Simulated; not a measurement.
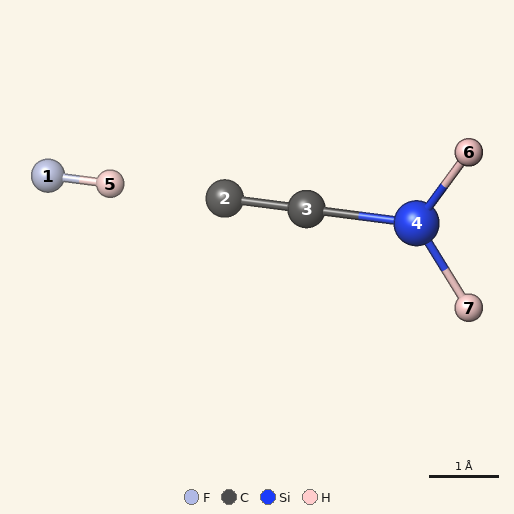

Orthographic view. Distant atoms are faded towards the background colour. The geometry was computed by an optimisation with PBE0-D4/def2-TZVP. No frequency run is at hand to confirm it as a minimum.

Give the distance matrix in Å.

| atom | F1 | C2 | C3 | Si4 | H5 | H6 | H7 |
| --- | --- | --- | --- | --- | --- | --- | --- |
| F1 | 0.00 |  |  |  |  |  |  |
| C2 | 2.72 | 0.00 |  |  |  |  |  |
| C3 | 3.97 | 1.26 | 0.00 |  |  |  |  |
| Si4 | 5.66 | 2.95 | 1.69 | 0.00 |  |  |  |
| H5 | 0.96 | 1.76 | 3.02 | 4.71 | 0.00 |  |  |
| H6 | 6.58 | 3.95 | 2.78 | 1.48 | 5.65 | 0.00 |  |
| H7 | 6.58 | 3.95 | 2.78 | 1.48 | 5.65 | 2.48 | 0.00 |

Cost: the PBE0-D4/def2-TZVP run behind this (7 atoms in its input) took 27 s on 2 threads of AMD EPYC 7R13. The host was shared, so the time is rough. The program was a development build.
